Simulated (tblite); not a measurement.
## Geometry relaxation, with input and output: C₃H₅FN₂Si

System: C₃H₅FN₂Si.
Method: GFN2-xTB geometry optimisation, gas phase (tblite 0.8.0).

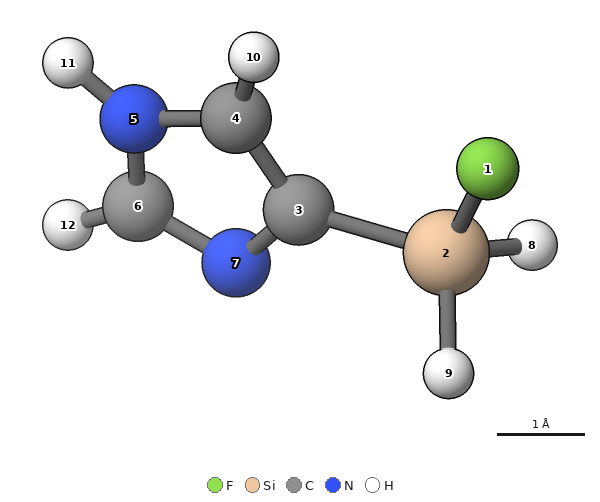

Figure 1. The starting structure (ball-and-stick view, seen at a tilt; atoms are numbered from 1 in the order of the input). Bond lengths as drawn: C–C 1.40 Å, C–H 1.07 to 1.08 Å, C–N 1.32 to 1.38 Å, C–Si 1.87 Å, F–Si 1.60 Å, H–N 1.02 Å and H–Si 1.49 to 1.50 Å.

### Input
```
{"job": {"kind": "relax", "xc": "GFN2-xTB", "basis": "xTB"}, "charge": 0, "multiplicity": 1}
F      2.614600     1.039700    -0.927600
Si     2.126600    -0.102100     0.084500
C      0.254600    -0.139000     0.121900
C     -0.569000     0.703700    -0.629500
N     -1.846000     0.324900    -0.286000
C     -1.766100    -0.693400     0.609900
N     -0.511500    -0.993200     0.879400
H      2.704100    -1.394500    -0.373100
H      2.701700     0.207000     1.434900
H     -0.366100     1.489300    -1.322300
H     -2.701800     0.728700    -0.654500
H     -2.639800    -1.171800     1.036600
```

The first line tells a small driver script what to run in tblite; the rest is the geometry in Å.

Command:
```bash
OMP_NUM_THREADS=1 python <driver script> task.json out
```

### Log
```
step      E/eV     max force
  0    -580.65478    1.711
  1    -580.72117    0.699
  2    -580.74543    0.525
  3    -580.75916    0.414
  4    -580.76525    0.209
  5    -580.76999    0.223
  6    -580.77264    0.178
  7    -580.77505    0.160
  8    -580.77622    0.102
  9    -580.77678    0.053
 10    -580.77697    0.030
 11    -580.77704    0.023
 12    -580.77708    0.017
 13    -580.77712    0.016
 14    -580.77715    0.015
 15    -580.77717    0.015
 16    -580.77719    0.012
 17    -580.77721    0.011
 18    -580.77722    0.008
```

### Trajectory as extended XYZ (Å, eV, eV/Å), 18 of the 19 frames kept, from step=0 to step=18
```
12
Properties=species:S:1:pos:R:3:forces:R:3 step=0 energy=-580.65478
F     2.6146    1.0397   -0.9276   -0.0250   0.1770  -0.1600
Si    2.1266   -0.1021    0.0845    0.2440  -1.0470   1.1270
C     0.2546   -0.1390    0.1219   -0.3010   0.6470  -0.6030
C    -0.5690    0.7037   -0.6295   -0.2950  -1.2330   1.1490
N    -1.8460    0.3249   -0.2860   -0.1170   0.2590  -0.3040
C    -1.7661   -0.6934    0.6099    0.8400  -0.0020   0.0600
N    -0.5115   -0.9932    0.8794   -0.6050   0.5580  -0.5200
H     2.7041   -1.3945   -0.3731   -0.1900   0.5250  -0.0360
H     2.7017    0.2070    1.4349   -0.2450   0.0580  -0.6660
H    -0.3661    1.4893   -1.3223    0.0550   0.0040  -0.0080
H    -2.7018    0.7287   -0.6545    0.2480  -0.1100   0.1100
H    -2.6398   -1.1718    1.0366    0.3900   0.1630  -0.1480
12
Properties=species:S:1:pos:R:3:forces:R:3 step=1 energy=-580.72117
F     2.6142    1.0422   -0.9299   -0.1720  -0.2380   0.2140
Si    2.1301   -0.1170    0.1006    0.0290  -0.3690   0.4450
C     0.2503   -0.1298    0.1133    0.3900  -0.0160  -0.0020
C    -0.5732    0.6861   -0.6131   -0.1900   0.4770  -0.3820
N    -1.8476    0.3286   -0.2904   -0.1950  -0.2020   0.1260
C    -1.7541   -0.6934    0.6107   -0.3190   0.1820  -0.1220
N    -0.5201   -0.9852    0.8719    0.2840   0.1020  -0.1050
H     2.7014   -1.3870   -0.3736   -0.0990   0.2890  -0.0850
H     2.6982    0.2079    1.4253   -0.1330   0.0950  -0.3710
H    -0.3654    1.4894   -1.3224   -0.0620  -0.5240   0.4580
H    -2.6983    0.7271   -0.6530    0.0090   0.0370  -0.0250
H    -2.6342   -1.1695    1.0345    0.4560   0.1670  -0.1510
12
Properties=species:S:1:pos:R:3:forces:R:3 step=2 energy=-580.74543
F     2.6117    1.0395   -0.9274   -0.2070  -0.3580   0.3240
Si    2.1314   -0.1261    0.1111   -0.0420  -0.0740   0.0880
C     0.2548   -0.1276    0.1110    0.0470   0.0370  -0.0390
C    -0.5770    0.6883   -0.6143   -0.0830   0.1390  -0.0970
N    -1.8509    0.3267   -0.2897   -0.0070  -0.0840   0.0370
C    -1.7556   -0.6908    0.6092    0.0120   0.1460  -0.1070
N    -0.5183   -0.9817    0.8685    0.2200   0.0760  -0.0750
H     2.6993   -1.3810   -0.3750   -0.0280   0.1170  -0.1220
H     2.6954    0.2094    1.4176   -0.0350   0.1320  -0.1280
H    -0.3660    1.4819   -1.3159   -0.0280  -0.2530   0.2200
H    -2.6972    0.7272   -0.6529   -0.0920   0.0720  -0.0560
H    -2.6263   -1.1665    1.0318    0.2440   0.0490  -0.0450
12
Properties=species:S:1:pos:R:3:forces:R:3 step=3 energy=-580.75916
F     2.6056    1.0302   -0.9190   -0.1620  -0.2800   0.2580
Si    2.1315   -0.1338    0.1198   -0.1850   0.0270  -0.0940
C     0.2566   -0.1242    0.1077   -0.0220   0.0270  -0.0200
C    -0.5811    0.6892   -0.6140    0.0100  -0.0350   0.0380
N    -1.8524    0.3247   -0.2894   -0.0640   0.1190  -0.1220
C    -1.7535   -0.6864    0.6062    0.1680  -0.0220   0.0200
N    -0.5139   -0.9771    0.8641    0.1080   0.0060  -0.0030
H     2.6974   -1.3747   -0.3785    0.0300  -0.0410  -0.1480
H     2.6929    0.2134    1.4101    0.0510   0.1610   0.0990
H    -0.3668    1.4732   -1.3083    0.0150   0.0350  -0.0330
H    -2.6985    0.7287   -0.6540   -0.0450   0.0340  -0.0230
H    -2.6166   -1.1639    1.0294    0.0970  -0.0310   0.0280
12
Properties=species:S:1:pos:R:3:forces:R:3 step=4 energy=-580.76525
F     2.6003    1.0216   -0.9112   -0.1000  -0.1330   0.1270
Si    2.1283   -0.1375    0.1228   -0.1560  -0.0320  -0.0340
C     0.2578   -0.1223    0.1059   -0.0940   0.0280  -0.0180
C    -0.5829    0.6894   -0.6136    0.0210  -0.0590   0.0490
N    -1.8548    0.3260   -0.2915    0.0880   0.0270  -0.0270
C    -1.7502   -0.6850    0.6054    0.1570  -0.0100  -0.0010
N    -0.5101   -0.9750    0.8621    0.0220  -0.0200   0.0240
H     2.6969   -1.3723   -0.3826    0.0360  -0.0820  -0.1400
H     2.6925    0.2179    1.4081    0.0550   0.1460   0.1350
H    -0.3669    1.4697   -1.3053    0.0390   0.1500  -0.1340
H    -2.6994    0.7298   -0.6547   -0.0990   0.0540  -0.0420
H    -2.6102   -1.1630    1.0286    0.0330  -0.0690   0.0620
12
Properties=species:S:1:pos:R:3:forces:R:3 step=5 energy=-580.76999
F     2.5938    1.0121   -0.9024   -0.0330   0.0290  -0.0210
Si    2.1227   -0.1422    0.1258   -0.0520  -0.1180   0.0930
C     0.2575   -0.1203    0.1042   -0.0790   0.0010   0.0060
C    -0.5844    0.6896   -0.6133    0.0720   0.0260  -0.0360
N    -1.8547    0.3265   -0.2928   -0.0370   0.0500  -0.0380
C    -1.7452   -0.6835    0.6043    0.0250  -0.0640   0.0410
N    -0.5063   -0.9736    0.8608   -0.0210  -0.0320   0.0350
H     2.6971   -1.3716   -0.3889    0.0190  -0.0820  -0.1080
H     2.6931    0.2247    1.4085    0.0230   0.1030   0.0970
H    -0.3663    1.4691   -1.3049    0.0370   0.1640  -0.1460
H    -2.7025    0.7320   -0.6563    0.0220  -0.0110   0.0160
H    -2.6036   -1.1635    1.0291    0.0230  -0.0670   0.0610
12
Properties=species:S:1:pos:R:3:forces:R:3 step=6 energy=-580.77264
F     2.5898    1.0076   -0.8980   -0.0170   0.0650  -0.0540
Si    2.1190   -0.1465    0.1288    0.0410  -0.1190   0.1260
C     0.2562   -0.1195    0.1036   -0.0200  -0.0040   0.0090
C    -0.5837    0.6908   -0.6143   -0.0010   0.0610  -0.0680
N    -1.8557    0.3278   -0.2943    0.0690  -0.0330   0.0380
C    -1.7427   -0.6839    0.6045   -0.0450  -0.0090  -0.0070
N    -0.5043   -0.9735    0.8609   -0.0670  -0.0120   0.0170
H     2.6975   -1.3727   -0.3941   -0.0010  -0.0580  -0.0760
H     2.6938    0.2299    1.4105   -0.0060   0.0660   0.0480
H    -0.3653    1.4714   -1.3071    0.0290   0.1180  -0.1040
H    -2.7035    0.7329   -0.6568    0.0090  -0.0090   0.0130
H    -2.5997   -1.1650    1.0303    0.0090  -0.0670   0.0600
12
Properties=species:S:1:pos:R:3:forces:R:3 step=7 energy=-580.77505
F     2.5854    1.0040   -0.8945   -0.0210   0.0400  -0.0340
Si    2.1163   -0.1525    0.1338    0.1190  -0.0610   0.0880
C     0.2547   -0.1188    0.1032    0.0220   0.0040   0.0000
C    -0.5834    0.6931   -0.6166    0.0140   0.0580  -0.0620
N    -1.8549    0.3283   -0.2949    0.0090  -0.0230   0.0270
C    -1.7410   -0.6843    0.6044   -0.1150   0.0130  -0.0200
N    -0.5038   -0.9736    0.8612   -0.0420   0.0200  -0.0150
H     2.6979   -1.3750   -0.4006   -0.0210  -0.0270  -0.0360
H     2.6943    0.2364    1.4134   -0.0290   0.0260   0.0040
H    -0.3639    1.4759   -1.3111    0.0040   0.0330  -0.0290
H    -2.7045    0.7336   -0.6571    0.0580  -0.0360   0.0360
H    -2.5958   -1.1677    1.0328    0.0020  -0.0470   0.0410
12
Properties=species:S:1:pos:R:3:forces:R:3 step=8 energy=-580.77622
F     2.5828    1.0028   -0.8933   -0.0270   0.0030  -0.0010
Si    2.1171   -0.1562    0.1373    0.0980  -0.0070   0.0260
C     0.2541   -0.1183    0.1029    0.0580   0.0040  -0.0030
C    -0.5827    0.6948   -0.6185   -0.0050   0.0280  -0.0300
N    -1.8545    0.3285   -0.2950    0.0300  -0.0160   0.0170
C    -1.7420   -0.6845    0.6041   -0.0630   0.0250  -0.0240
N    -0.5043   -0.9733    0.8612   -0.0440   0.0390  -0.0350
H     2.6977   -1.3768   -0.4046   -0.0250  -0.0130  -0.0150
H     2.6942    0.2401    1.4152   -0.0280   0.0100   0.0000
H    -0.3631    1.4791   -1.3139   -0.0110  -0.0170   0.0140
H    -2.7038    0.7332   -0.6565    0.0310  -0.0220   0.0230
H    -2.5941   -1.1701    1.0349   -0.0130  -0.0340   0.0290
12
Properties=species:S:1:pos:R:3:forces:R:3 step=10 energy=-580.77697
F     2.5800    1.0020   -0.8924   -0.0160  -0.0030   0.0040
Si    2.1206   -0.1586    0.1400    0.0080   0.0140  -0.0190
C     0.2554   -0.1175    0.1024    0.0220  -0.0020   0.0010
C    -0.5819    0.6959   -0.6199    0.0140  -0.0110   0.0100
N    -1.8533    0.3286   -0.2950    0.0040   0.0110  -0.0110
C    -1.7444   -0.6838    0.6032    0.0220   0.0070  -0.0040
N    -0.5058   -0.9716    0.8598   -0.0040   0.0130  -0.0120
H     2.6967   -1.3786   -0.4077   -0.0160  -0.0120  -0.0040
H     2.6931    0.2430    1.4168   -0.0110   0.0060   0.0170
H    -0.3631    1.4805   -1.3152   -0.0140  -0.0210   0.0170
H    -2.7024    0.7323   -0.6554   -0.0040   0.0050  -0.0030
H    -2.5936   -1.1728    1.0373   -0.0070  -0.0060   0.0040
12
Properties=species:S:1:pos:R:3:forces:R:3 step=11 energy=-580.77704
F     2.5794    1.0020   -0.8923   -0.0090   0.0070  -0.0050
Si    2.1214   -0.1585    0.1399   -0.0040   0.0050  -0.0090
C     0.2561   -0.1175    0.1024    0.0020  -0.0010   0.0000
C    -0.5815    0.6957   -0.6198    0.0100  -0.0160   0.0140
N    -1.8531    0.3288   -0.2952    0.0050   0.0080  -0.0090
C    -1.7444   -0.6835    0.6030    0.0060   0.0000   0.0020
N    -0.5060   -0.9711    0.8593    0.0160  -0.0050   0.0040
H     2.6961   -1.3790   -0.4080   -0.0130  -0.0120  -0.0040
H     2.6927    0.2433    1.4172   -0.0090   0.0050   0.0150
H    -0.3635    1.4800   -1.3149   -0.0080  -0.0050   0.0030
H    -2.7023    0.7323   -0.6553   -0.0060   0.0100  -0.0070
H    -2.5937   -1.1732    1.0376    0.0080   0.0040  -0.0050
12
Properties=species:S:1:pos:R:3:forces:R:3 step=12 energy=-580.77708
F     2.5789    1.0021   -0.8923   -0.0050   0.0120  -0.0090
Si    2.1217   -0.1584    0.1397   -0.0050  -0.0010   0.0010
C     0.2565   -0.1175    0.1023   -0.0020  -0.0070   0.0050
C    -0.5811    0.6954   -0.6196    0.0040  -0.0020   0.0020
N    -1.8529    0.3290   -0.2954   -0.0020  -0.0010   0.0000
C    -1.7444   -0.6833    0.6029    0.0170  -0.0010   0.0020
N    -0.5058   -0.9710    0.8592    0.0050  -0.0090   0.0070
H     2.6957   -1.3793   -0.4082   -0.0120  -0.0090  -0.0030
H     2.6923    0.2435    1.4176   -0.0090   0.0030   0.0090
H    -0.3638    1.4797   -1.3146   -0.0030   0.0010  -0.0020
H    -2.7024    0.7324   -0.6553    0.0010   0.0080  -0.0060
H    -2.5936   -1.1733    1.0376    0.0100   0.0060  -0.0070
12
Properties=species:S:1:pos:R:3:forces:R:3 step=13 energy=-580.77712
F     2.5784    1.0024   -0.8925   -0.0030   0.0110  -0.0090
Si    2.1219   -0.1584    0.1396   -0.0010  -0.0030   0.0070
C     0.2569   -0.1176    0.1024   -0.0040  -0.0060   0.0040
C    -0.5807    0.6952   -0.6194   -0.0040   0.0040  -0.0040
N    -1.8527    0.3292   -0.2956    0.0010  -0.0070   0.0060
C    -1.7440   -0.6832    0.6029    0.0060  -0.0030   0.0030
N    -0.5055   -0.9710    0.8592    0.0030  -0.0100   0.0090
H     2.6950   -1.3798   -0.4085   -0.0120  -0.0040  -0.0010
H     2.6918    0.2438    1.4182   -0.0100   0.0000   0.0010
H    -0.3641    1.4794   -1.3144    0.0030   0.0050  -0.0060
H    -2.7023    0.7327   -0.6555    0.0090   0.0050  -0.0030
H    -2.5933   -1.1733    1.0375    0.0120   0.0070  -0.0070
12
Properties=species:S:1:pos:R:3:forces:R:3 step=14 energy=-580.77715
F     2.5777    1.0028   -0.8928   -0.0030   0.0050  -0.0040
Si    2.1221   -0.1583    0.1396    0.0010  -0.0010   0.0070
C     0.2572   -0.1178    0.1025   -0.0030  -0.0030   0.0020
C    -0.5804    0.6950   -0.6192   -0.0050   0.0080  -0.0080
N    -1.8525    0.3292   -0.2957    0.0010  -0.0100   0.0100
C    -1.7435   -0.6832    0.6029    0.0020  -0.0030   0.0010
N    -0.5052   -0.9712    0.8593    0.0000  -0.0060   0.0050
H     2.6940   -1.3805   -0.4088   -0.0110   0.0020   0.0020
H     2.6911    0.2441    1.4189   -0.0100  -0.0020  -0.0060
H    -0.3644    1.4792   -1.3144    0.0060   0.0050  -0.0060
H    -2.7021    0.7331   -0.6557    0.0150   0.0010   0.0010
H    -2.5928   -1.1732    1.0373    0.0070   0.0040  -0.0040
12
Properties=species:S:1:pos:R:3:forces:R:3 step=15 energy=-580.77717
F     2.5771    1.0033   -0.8931   -0.0040  -0.0010   0.0020
Si    2.1223   -0.1583    0.1397   -0.0010   0.0020   0.0020
C     0.2574   -0.1180    0.1027   -0.0010   0.0010  -0.0010
C    -0.5802    0.6949   -0.6192   -0.0040   0.0060  -0.0060
N    -1.8523    0.3291   -0.2956    0.0050  -0.0070   0.0070
C    -1.7431   -0.6832    0.6029   -0.0020  -0.0040   0.0020
N    -0.5049   -0.9714    0.8595    0.0010  -0.0010   0.0010
H     2.6931   -1.3810   -0.4091   -0.0090   0.0050   0.0030
H     2.6903    0.2444    1.4193   -0.0080  -0.0030  -0.0080
H    -0.3645    1.4792   -1.3145    0.0080   0.0030  -0.0040
H    -2.7017    0.7334   -0.6558    0.0150  -0.0020   0.0030
H    -2.5923   -1.1730    1.0372    0.0000   0.0000   0.0000
12
Properties=species:S:1:pos:R:3:forces:R:3 step=16 energy=-580.77719
F     2.5766    1.0036   -0.8932   -0.0030  -0.0040   0.0040
Si    2.1224   -0.1582    0.1397   -0.0050   0.0030  -0.0030
C     0.2575   -0.1181    0.1027    0.0010   0.0040  -0.0030
C    -0.5801    0.6949   -0.6192    0.0010   0.0020  -0.0020
N    -1.8520    0.3290   -0.2955    0.0060  -0.0030   0.0030
C    -1.7428   -0.6833    0.6030   -0.0010  -0.0030   0.0010
N    -0.5047   -0.9716    0.8597    0.0020   0.0030  -0.0030
H     2.6922   -1.3813   -0.4092   -0.0070   0.0060   0.0030
H     2.6896    0.2445    1.4195   -0.0050  -0.0020  -0.0060
H    -0.3645    1.4793   -1.3146    0.0070   0.0000  -0.0010
H    -2.7011    0.7336   -0.6559    0.0110  -0.0030   0.0030
H    -2.5919   -1.1730    1.0370   -0.0060  -0.0040   0.0030
12
Properties=species:S:1:pos:R:3:forces:R:3 step=17 energy=-580.77721
F     2.5762    1.0037   -0.8933   -0.0020  -0.0040   0.0040
Si    2.1223   -0.1581    0.1397   -0.0070   0.0030  -0.0050
C     0.2575   -0.1182    0.1027    0.0020   0.0040  -0.0030
C    -0.5800    0.6949   -0.6193    0.0050  -0.0020   0.0010
N    -1.8517    0.3288   -0.2953    0.0050   0.0020  -0.0020
C    -1.7426   -0.6834    0.6031    0.0000  -0.0030   0.0010
N    -0.5044   -0.9717    0.8597    0.0030   0.0040  -0.0040
H     2.6914   -1.3814   -0.4092   -0.0040   0.0040   0.0020
H     2.6889    0.2446    1.4195   -0.0020  -0.0010  -0.0030
H    -0.3643    1.4793   -1.3147    0.0060  -0.0020   0.0010
H    -2.7004    0.7337   -0.6559    0.0030  -0.0020   0.0020
H    -2.5917   -1.1729    1.0369   -0.0080  -0.0060   0.0050
12
Properties=species:S:1:pos:R:3:forces:R:3 step=18 energy=-580.77722
F     2.5759    1.0038   -0.8933    0.0000  -0.0020   0.0020
Si    2.1221   -0.1580    0.1396   -0.0060   0.0020  -0.0040
C     0.2576   -0.1181    0.1026    0.0010   0.0030  -0.0020
C    -0.5798    0.6949   -0.6194    0.0050  -0.0030   0.0030
N    -1.8514    0.3286   -0.2952    0.0020   0.0040  -0.0040
C    -1.7424   -0.6836    0.6032    0.0010  -0.0010   0.0000
N    -0.5042   -0.9717    0.8597    0.0020   0.0030  -0.0030
H     2.6907   -1.3813   -0.4091   -0.0020   0.0020   0.0010
H     2.6884    0.2446    1.4194    0.0000   0.0000   0.0000
H    -0.3640    1.4793   -1.3148    0.0040  -0.0020   0.0010
H    -2.6998    0.7338   -0.6558   -0.0030  -0.0010   0.0010
H    -2.5918   -1.1730    1.0370   -0.0050  -0.0050   0.0040
```

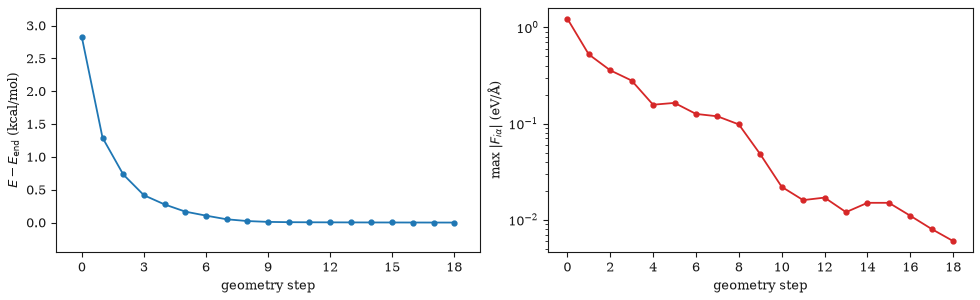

Figure 2. Progress of the relaxation, step by step (steps are counted from 0).

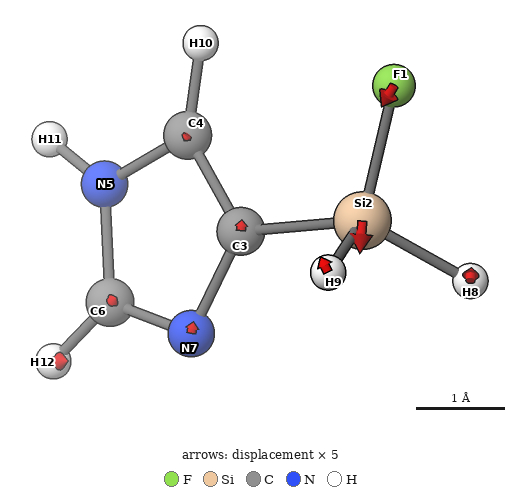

Figure 3. The starting structure with the displacements as red arrows, magnified 5 times (ball-and-stick view, seen at a tilt). The two geometries are laid on each other by the best rigid fit. Si2 moves most after the best rigid fit: 0.079 Å. Largest moves by element: Si 0.079 Å, F 0.063 Å, H 0.048 Å, N 0.030 Å, C 0.029 Å. Distances before and after: Si2–H9 1.500 → 1.456 Å, Si2–H8 1.488 → 1.456 Å, C3–C4 1.398 → 1.372 Å, C6–N7 1.318 → 1.297 Å. Among the angles that change: H8–Si2–H9 107.9° → 114.3°, Si2–C3–C4 124.5° → 129.3°, F1–Si2–C3 109.3° → 104.6°. The energy falls by 2.82 kcal/mol in 18 geometry steps. The largest force component goes from 1.2 to 0.006 eV/Å. (Atoms are counted from 1 in the order of the input.)

### Results in brief

```json
{"quantity": "outcome", "value": "converged"}
{"quantity": "total energy", "value": "−580.7772 eV"}
{"quantity": "hardware", "value": "1 CPU thread, shared host"}
{"quantity": "peak memory", "value": "0.18 GiB"}
```

The GFN2-xTB geometry optimisation behind this (12 atoms in its input) took 0.15 s on one thread of Arm Neoverse N1. The machine was shared with other jobs.
